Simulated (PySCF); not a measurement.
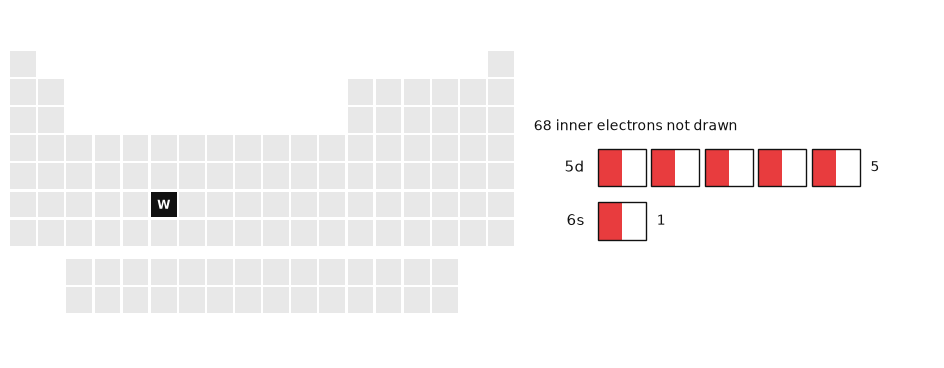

Figure 1. Left, the place of tungsten in the periodic table; right, the outer shells of the nominal configuration: a box for each of the 2l + 1 orbitals, shaded by the share of the shell that is filled, with the electron count at the right.

# Run report: W, atomic calculation

System: W, configuration 1s2 2s2 2p6 3s2 3p6 3d10 4s2 4p6 4d10 4f14 5s2 5p6 5d5 6s1, multiplicity 7.
Method: unrestricted revPBE, aug-cc-pwCVDZ-PP with ECP60, scalar-relativistic core potential (PySCF).

## The input
```python
from pyscf import gto, scf, dft, mp, cc
mol = gto.M(atom="W 0 0 0", charge=0, spin=6, symmetry="D2h",
            basis="aug-cc-pwCVDZ-PP",
            ecp="aug-cc-pwCVDZ-PP")
mf = dft.UKS(mol, xc="PBE_R,PBE")
mf.irrep_nelec = {'Ag': (4, 1), 'B1g': (1, 0), 'B2g': (1, 0), 'B3g': (1, 0), 'B1u': (1, 1), 'B2u': (1, 1), 'B3u': (1, 1)}
mf.kernel()
```

The script is an equivalent of what the driver set up; the driver started from orbitals of its own, so the log can be shorter than this script's would be, and it computed the properties (radii, ⟨L²⟩, response) afterwards. It held the occupations shell by shell, which the script's counts by irreducible representation don't always enforce.

## Log (extracts)
```
damping factor = 0
level_shift factor = 0
DIIS = <class 'pyscf.scf.diis.CDIIS'>
diis_start_cycle = 1
diis_space = 10
diis_damp = 0
SCF conv_tol = 1e-09
SCF conv_tol_grad = None
number electrons alpha = 10  beta = 4
XC functionals = PBE_R,PBE
    Y. Zhang and W. Yang.,  Phys. Rev. Lett. 80, 890 (1998)
    J. P. Perdew, K. Burke, and M. Ernzerhof.,  Phys. Rev. Lett. 77, 3865 (1996)
    J. P. Perdew, K. Burke, and M. Ernzerhof.,  Phys. Rev. Lett. 78, 1396 (1997)
cycle= 1 E= -67.3779799407798  delta_E= -0.0079  |g|= 0.012  |ddm|= 0.691
cycle= 2 E= -67.3779671811506  delta_E= 1.28e-05  |g|= 0.0162  |ddm|= 0.0601
cycle= 3 E= -67.3781294666358  delta_E= -0.000162  |g|= 0.00105  |ddm|= 0.0363
cycle= 4 E= -67.3781306880752  delta_E= -1.22e-06  |g|= 0.000222  |ddm|= 0.00458
cycle= 5 E= -67.3781307204183  delta_E= -3.23e-08  |g|= 6.61e-07  |ddm|= 0.000519
cycle= 6 E= -67.3781307204186  delta_E= -2.42e-13  |g|= 5.64e-08  |ddm|= 4.33e-06
converged SCF energy = -67.3781307204186  <S^2> = 12.001116  2S+1 = 7.0003189
```

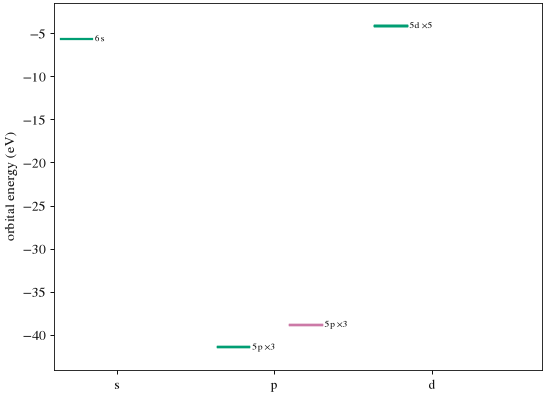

Figure 2. Orbital energies of the mean field, from the top down to −41.5 eV, by angular momentum, α spin at the left of each column and β at the right; ×n counts the orbitals under one label. The highest filled orbital is 5d α at −4.13 eV, the lowest empty one s β at −2.55 eV.

## Results in brief

```tsv
quantity	value
outcome	converged
total energy (valence electrons, under a core potential)	−67.378131 hartree
⟨S²⟩	12.001
SCF iterations	6
hardware	1 CPU thread, shared host
CPU time	1.5 s (integrals apart)
```

## Notes

This is not the ground configuration of the species.
